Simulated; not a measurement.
# Relaxation around an H interstitial in CdTe

An H interstitial in CdTe, a crystal with space group F4̄3m: neutral, in a supercell of 55 atoms whose total spin moment was set to 1 μB. The atoms were relaxed with r²SCAN.

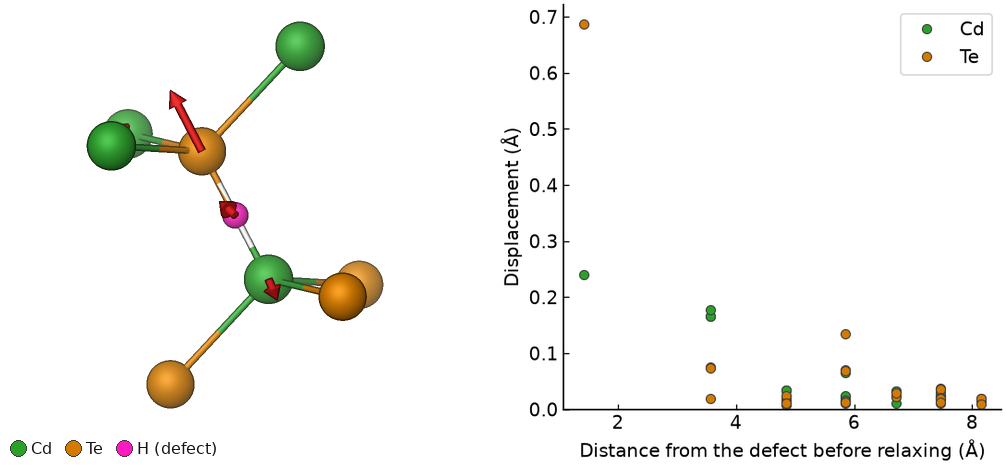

Left: the surroundings of the defect before relaxing, with arrows 2 times as long as the displacements. Right: how far each other atom moves.

The nearest neighbours of the H atom are one Cd and one Te. Their distance from it grows from 1.42 to 1.89 Å on average. They don't all do so alike: afterwards they lie between 1.86 and 1.92 Å away. H itself leaves the site's centre by 0.28 Å. The largest displacement of another atom is 0.69 Å; beyond 7.0 Å, half the shortest distance between a defect and its periodic image, no atom moves by more than 0.04 Å.

Run time: 23 s on 1 × NVIDIA GB200 (shared by up to 2 runs) with 32 threads of Arm Neoverse V2, shared host (relaxation of atoms, r2SCAN, spin-polarised, Cd27Te27H, 55 atoms, k-mesh 1×1×1, cutoff 500 eV).
